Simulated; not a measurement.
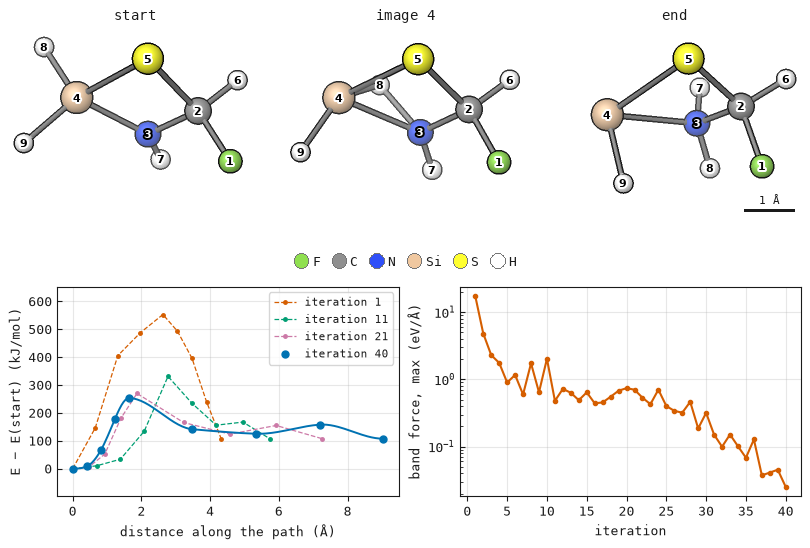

NEB run on CH₄FNSSi. Images are numbered from 0 (start) to 8 (end). The plot follows the band through its iterations. The picture is a ball-and-stick view, seen from a free direction.

These are results of RKS PBE-D4/def2-SVP, not measurements. Set-up: 7 movable images; climbing image; force threshold 0.03 eV/Å; iteration limit 60; starting path through a guess of the saddle point.

Q: How did the profile develop, and is the result final?

A: The run is converged, with reservations. The band converged in 40 iterations. The largest component of the band force went from 17 to 0.025 eV/Å. The climbing image converged on the top of the path. Its vibrational analysis gives one imaginary mode (1375i cm⁻¹), as a transition state must have. The first iteration put the highest image at 553.0 kJ/mol. Forward barrier 253.2 kJ/mol, backward barrier 145.5 kJ/mol, with image 4 at the top; the reaction energy is +107.7 kJ/mol. The profile has 2 maxima (images 4, 7) with a dip at image 6 (+125.4 kJ/mol), so the process runs in steps.

Wall-clock times: PBE-D4/def2-SVP vibrational analysis, 23 s; PBE-D4/def2-SVP path search (9 atoms), 2.7 min. They ran on 2 threads of AMD EPYC 9R45 (Zen 5). This isn't a like-for-like benchmark. The hosts were shared, so the times are rough. The program was a development build.
